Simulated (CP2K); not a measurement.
**C2H3Al (ethynylalumane): BLYP-D3(BJ)/DZVP-MOLOPT-SR-GTH (core potential)**

Aim: the vertical singlet–triplet gap of C2H3Al (ethynylalumane) at BLYP-D3(BJ)/DZVP-MOLOPT-SR-GTH (core potential), from 2 runs. 

The results are computed with CP2K 2026.2.

3 further runs of the same task are left out: 1 that didn't finish, 2 set aside as unsound or not needed. Runs told in other sessions of the task aren't counted.

## 1. The molecule

C2H3Al: 6 atoms, total charge 0, spin state singlet. As SMILES, `C#[C][AlH2]`. Geometry: relaxed at PBE0-D4/def2-TZVP.

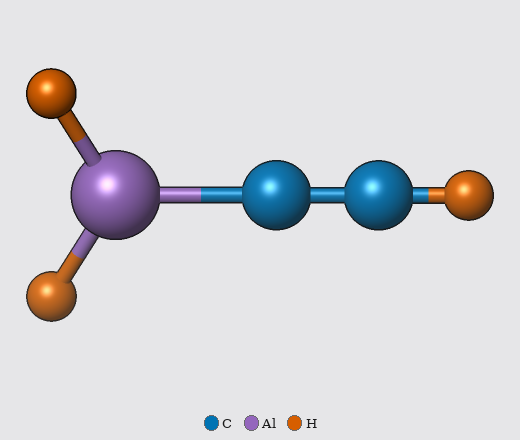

Viewed from a chosen angle; carbon blue, aluminium purple, hydrogen orange.

## 2. A single-point energy at BLYP-D3(BJ)/DZVP-MOLOPT-SR-GTH (core potential)

molecule.xyz

```xyz
6

C     -0.792800    -1.637600    -0.298100
C     -0.266100    -0.564200    -0.106200
Al     0.564800     1.124200     0.195000
H     -1.257000    -2.583100    -0.467400
H      1.356700     1.804700    -0.990500
H      0.436600     1.792000     1.621000
```

qs.inp

```
&GLOBAL
  PROJECT_NAME qs
  RUN_TYPE ENERGY
  PRINT_LEVEL MEDIUM
&END GLOBAL

&FORCE_EVAL
  METHOD QS
  &DFT
    BASIS_SET_FILE_NAME BASIS_MOLOPT
    POTENTIAL_FILE_NAME GTH_POTENTIALS
    &QS
      METHOD GPW
      EPS_DEFAULT 1.0E-10
    &END QS
    &MGRID
      CUTOFF 400
      REL_CUTOFF 50
      NGRIDS 4
    &END MGRID
    &POISSON
      PERIODIC NONE
      POISSON_SOLVER MULTIPOLE
    &END POISSON
    &SCF
      SCF_GUESS ATOMIC
      EPS_SCF 1.0E-06
      MAX_SCF 80
      ADDED_MOS 5
      &DIAGONALIZATION
        ALGORITHM STANDARD
      &END DIAGONALIZATION
      &MIXING
        METHOD BROYDEN_MIXING
        ALPHA 0.3
        NBUFFER 8
      &END MIXING
    &END SCF
    &XC
      &XC_FUNCTIONAL BLYP
      &END XC_FUNCTIONAL
      &VDW_POTENTIAL
        POTENTIAL_TYPE PAIR_POTENTIAL
        &PAIR_POTENTIAL
          TYPE DFTD3(BJ)
          PARAMETER_FILE_NAME dftd3.dat
          REFERENCE_FUNCTIONAL BLYP
          R_CUTOFF 15
        &END PAIR_POTENTIAL
      &END VDW_POTENTIAL
    &END XC
    &PRINT
      &MOMENTS
        PERIODIC F
        REFERENCE COM
        MAX_MOMENT 1
      &END MOMENTS
      &MO ON
        ENERGIES T
        OCCUPATION_NUMBERS T
        NDIGITS 6
        &EACH
          QS_SCF 0
        &END EACH
        ADD_LAST NUMERIC
      &END MO
      &HIRSHFELD OFF
      &END HIRSHFELD
    &END PRINT
  &END DFT
  &SUBSYS
    &CELL
      ABC 9.6 11.4 9.6
      PERIODIC NONE
    &END CELL
    &TOPOLOGY
      COORD_FILE_NAME molecule.xyz
      COORD_FILE_FORMAT XYZ
      &CENTER_COORDINATES
      &END CENTER_COORDINATES
    &END TOPOLOGY
    &KIND C
      BASIS_SET DZVP-MOLOPT-SR-GTH-q4
      POTENTIAL GTH-BLYP-q4
    &END KIND
    &KIND Al
      BASIS_SET DZVP-MOLOPT-SR-GTH-q3
      POTENTIAL GTH-BLYP-q3
    &END KIND
    &KIND H
      BASIS_SET DZVP-MOLOPT-SR-GTH-q1
      POTENTIAL GTH-BLYP-q1
    &END KIND
  &END SUBSYS
&END FORCE_EVAL
```

Run with:

```bash
$ OMP_NUM_THREADS=1 cp2k.psmp -i qs.inp -o qs.out
```

The program printed:

```text
CP2K| version string:                                       CP2K version 2026.2
[...]
 GLOBAL| Method name                                                        CP2K
[...]
 GLOBAL| Run type                                                         ENERGY
[...]
 DFT| Spin restricted Kohn-Sham (RKS) calculation                            RKS
 DFT| Multiplicity                                                             1
[...]
 DFT| Charge                                                                   0
[...]
 FUNCTIONAL| BECKE88:
 FUNCTIONAL| LYP:
[...]
 QS| Method:                                                                 GPW
[...]
 QS| Density cutoff [a.u.]:                                                200.0
[...]
 QS| Relative density cutoff [a.u.]:                                        25.0
[...]
                             - Atoms:                                          6
[...]
                             - Spherical basis functions:                     54
[...]
 Number of electrons:                                                         14
[...]
     1 NoMix/Diag. 0.30E+00    0.9     0.97886673       -14.3204954699 -1.43E+01
[...]
    19 Broy./Diag. 0.30E+00    1.3     0.00000059       -15.0494857611  4.41E-06
  *** SCF run converged in    19 steps ***
[...]
  Overlap energy of the core charge distribution:               0.00001244057406
  Self energy of the core charge distribution:                -36.57529582756044
  Core Hamiltonian energy:                                     10.87475724328472
  Hartree energy:                                              15.80875999091045
  Exchange-correlation energy:                                 -5.15070927611488
  Dispersion energy:                                           -0.00701033221672
  Total energy:                                               -15.04948576112280
[...]
                     Mulliken Population Analysis
 #  Atom  Element  Kind  Atomic population                           Net charge
       1     C        1          3.951498                              0.048502
       2     C        1          4.085705                             -0.085705
       3     Al       2          3.086744                             -0.086744
       4     H        3          0.981695                              0.018305
       5     H        3          0.947249                              0.052751
       6     H        3          0.947109                              0.052891
 # Total charge                             14.000000                  0.000000
[...]
  Dipole moment [Debye]
    X= -0.2218707E+00 Y= -0.4719715E+00 Z= -0.8252878E-01  Total=      0.5280101
 ENERGY| Total FORCE_EVAL ( QS ) energy [hartree]            -15.049485761122796
[...]
```

It took 24 s on 1 thread of Intel Xeon 6975P-C (Granite Rapids), shared host; peak memory 1.6 GiB.

## 3. The triplet, same level

qs.inp, as its differences from that of step 2:

```diff
@@ -1,3 +1,3 @@
 &GLOBAL
-  PROJECT_NAME qs
+  PROJECT qs
   RUN_TYPE ENERGY
@@ -7,3 +7,3 @@
 &FORCE_EVAL
-  METHOD QS
+  METHOD QUICKSTEP
   &DFT
@@ -11,2 +11,4 @@
     POTENTIAL_FILE_NAME GTH_POTENTIALS
+    MULTIPLICITY 3
+    UKS T
     &QS
@@ -27,12 +29,11 @@
       EPS_SCF 1.0E-06
-      MAX_SCF 80
-      ADDED_MOS 5
-      &DIAGONALIZATION
-        ALGORITHM STANDARD
-      &END DIAGONALIZATION
-      &MIXING
-        METHOD BROYDEN_MIXING
-        ALPHA 0.3
-        NBUFFER 8
-      &END MIXING
+      MAX_SCF 40
+      &OT
+        MINIMIZER DIIS
+        PRECONDITIONER FULL_ALL
+      &END OT
+      &OUTER_SCF
+        EPS_SCF 1.0E-06
+        MAX_SCF 8
+      &END OUTER_SCF
     &END SCF
@@ -57,11 +58,7 @@
       &END MOMENTS
-      &MO ON
-        ENERGIES T
-        OCCUPATION_NUMBERS T
-        NDIGITS 6
-        &EACH
-          QS_SCF 0
-        &END EACH
-        ADD_LAST NUMERIC
-      &END MO
+      &MO_CUBES
+        NLUMO 5
+        NHOMO -1
+        WRITE_CUBE F
+      &END MO_CUBES
       &HIRSHFELD OFF
@@ -75,8 +72,11 @@
     &END CELL
-    &TOPOLOGY
-      COORD_FILE_NAME molecule.xyz
-      COORD_FILE_FORMAT XYZ
-      &CENTER_COORDINATES
-      &END CENTER_COORDINATES
-    &END TOPOLOGY
+    &COORD
+      SCALED T
+      C    0.41222396   0.39049123   0.43610938
+      C    0.46708854   0.48464912   0.45609896
+      Al   0.55364062   0.63275439   0.48747396
+      H    0.36386979   0.30755263   0.41847396
+      H    0.63613021   0.69244737   0.36398438
+      H    0.54028646   0.69133333   0.63601562
+    &END COORD
     &KIND C
```

Run with:

```bash
$ OMP_NUM_THREADS=1 cp2k.psmp qs.inp > qs.out
```

The program printed (excerpt; [...] marks lines left out):

```text
CP2K| version string:                                       CP2K version 2026.2
[...]
 GLOBAL| Method name                                                        CP2K
[...]
 GLOBAL| Run type                                                         ENERGY
[...]
 DFT| Spin unrestricted (spin-polarized) Kohn-Sham calculation               UKS
 DFT| Multiplicity                                                             3
[...]
 DFT| Charge                                                                   0
[...]
 FUNCTIONAL| BECKE88:
 FUNCTIONAL| LYP:
[...]
 QS| Method:                                                                 GPW
[...]
 QS| Density cutoff [a.u.]:                                                200.0
[...]
 QS| Relative density cutoff [a.u.]:                                        25.0
[...]
                             - Atoms:                                          6
[...]
                             - Spherical basis functions:                     54
[...]
 Number of electrons:                                                          8
[...]
     1 OT DIIS     0.15E+00    1.8     0.11061318       -13.8263118788 -1.38E+01
[...]
    24 OT DIIS     0.15E+00    1.9     0.00000051       -14.8984703297 -2.50E-10
  *** SCF run converged in    24 steps ***
[...]
  Overlap energy of the core charge distribution:               0.00001244058952
  Self energy of the core charge distribution:                -36.57529582756044
  Core Hamiltonian energy:                                     10.88864077971833
  Hartree energy:                                              15.87986182761897
  Exchange-correlation energy:                                 -5.08467921783993
  Dispersion energy:                                           -0.00701033222294
  Total energy:                                               -14.89847032969648
[...]
                     Mulliken Population Analysis
 #  Atom  Element  Kind  Atomic population (alpha,beta) Net charge  Spin moment
       1     C        1         2.231257     1.660347     0.108396     0.570910
       2     C        1         2.096390     1.888262     0.015348     0.208128
       3     Al       2         2.092731     1.239297    -0.332028     0.853434
[...]
  Dipole moment [Debye]
    X= -0.8062903E+00 Y= -0.1651543E+01 Z= -0.2934513E+00  Total=      1.8611315
[...]
 HOMO - LUMO gap [eV] :    0.491128
 ENERGY| Total FORCE_EVAL ( QS ) energy [hartree]            -14.898470329696483
[...]
```

It took 2.1 min on 1 thread of Intel Xeon 6975P-C (Granite Rapids), shared host; peak memory 1.2 GiB.

## 4. What came out

Level: BLYP-D3(BJ)/DZVP-MOLOPT-SR-GTH (core potential).

| quantity | value |
| --- | --- |
| singlet: total energy | -15.04949 Eh |
| singlet: dipole moment | 0.53 D |
| singlet: HOMO energy | -6.41 eV |
| singlet: LUMO energy | -2.23 eV |
| singlet: HOMO–LUMO gap | 4.18 eV |
| singlet: dispersion energy | -18.41 kJ/mol |
| triplet: total energy | -14.89847 Eh |
| triplet: dipole moment | 1.86 D |
| triplet: HOMO energy (highest over α and β) | -2.71 eV |
| triplet: dispersion energy | -18.41 kJ/mol |
| triplet: ⟨S²⟩ | 2.007 |
| vertical energy of the triplet above the singlet | 4.109 eV |

At this shape the triplet lies 4.11 eV (95 kcal/mol) above the singlet.
